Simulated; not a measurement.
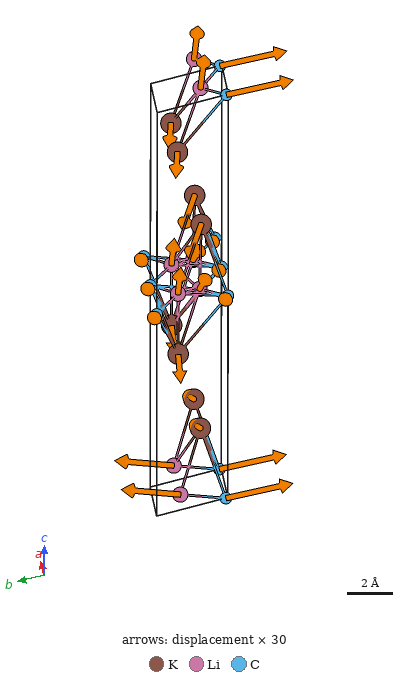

This is a relaxation of solid K2Li2C (a generated structure, set up in P1) (coarse preliminary run). The starting structure is drawn; orange arrows show the displacements (the part carried along by the change of the cell is left out), magnified 30 times.

A ball-and-stick model of the cell of the calculation, repeated 2 × 1 × 1 with one cell outlined, seen from a free direction.

All numbers below come from DFT PBE, scalar-relativistic, plane waves, PAW.

Input file:
```yaml
crystal:
  lattice:
    - [3.8627183196, 0.0280583216, -0.0326188172]
    - [-1.9070599405, 3.3535764105, -0.0447341773]
    - [-0.1620423721, -0.3501626245, 19.4771129177]
  atoms:
    - { symbol: K, position: [0.3191306226, 0.6705053038, 0.3633668374] }
    - { symbol: K, position: [0.3428528256, 0.6821568784, 0.8627287912] }
    - { symbol: K, position: [0.6565610257, 0.3260026773, 0.1398943411] }
    - { symbol: K, position: [0.6742331941, 0.3164498377, 0.6431168028] }
    - { symbol: Li, position: [0.3073550238, 0.6388810754, 0.0145877034] }
    - { symbol: Li, position: [0.3257073467, 0.6734550274, 0.5128114026] }
    - { symbol: Li, position: [0.6763588777, 0.3385522374, 0.4838286011] }
    - { symbol: Li, position: [0.6741287074, 0.328539586, 0.981862535] }
    - { symbol: C, position: [0.0158987725, 0.0252085681, -0.0017419326] }
    - { symbol: C, position: [0.007773604, 1.0002488085, 0.499544918] }
basis:
  ecutwfc: 420
kpoints:
  mp_grid: { grid: [6, 6, 1] }
hamiltonian:
  xc: pbe
scf:
  occupations: { method: gaussian, width: 0.2 }
  lower_state_search: "off"
output:
  forces: true
  stress: true
  eigenvalues: true
relax:
  adjacent_minimum: "off"
  f_tol: 0.025
  max_steps: 60
  cell: { stress_tol: 0.25 }
```

Command:
```bash
dft run input.yaml --threads 1 --pin off --max-ram 2560MiB --backend cpu --events-out ev --progress --plain --runs-dir out
```

> What did the optimiser do to the structure, and how much energy did it gain?

The energy falls by 12.1 meV per atom in 2 accepted moves (3 points after the start). Largest force component: 0.6 eV/Å at the start, 0.012 eV/Å at the end. The pressure goes from 0.81 to 0.02 GPa. At 1 point the geometry stayed and the basis and grid were re-selected for the new cell (energy shift of 0.3 meV per atom at most each time). C9 moves most relative to the cell: 0.11 Å roughly along [−2 −3 0]. Largest moves by element: C 0.11 Å, Li 0.10 Å, K 0.08 Å. Cell: a 3.863 → 3.922 Å (+1.5 %), b 3.858 → 3.946 Å (+2.3 %), c 19.481 → 19.474 Å (0.0 %), α 91.3° → 91.1°, β 91.0° → 89.7°, γ 119.2° → 119.6°. Volume +3.5 %. Among the contacts that change: Li5–C9 2.080 → 2.307 Å, Li5–Li8 2.209 → 2.341 Å, Li5–C9 (another image) 2.426 → 2.295 Å, Li6–C10 2.163 → 2.287 Å. Among the angles between lasting bonds that change: Li6–K4–Li6 68.3° → 71.2°, Li6–K4–Li6 71.4° → 74.0°, Li6–K4–Li6 69.7° → 72.0°. The space group stays P1 (No. 1).

Limits of the set-up: layers or molecules are held without a dispersion correction, so their spacing is unreliable.

Run time: the PBE cell relaxation behind this (10 atoms in its input) needed 61 s of wall time on one thread of Arm Neoverse V2, with a peak memory of 0.49 GiB. The host was shared with other jobs. The program was a development build.
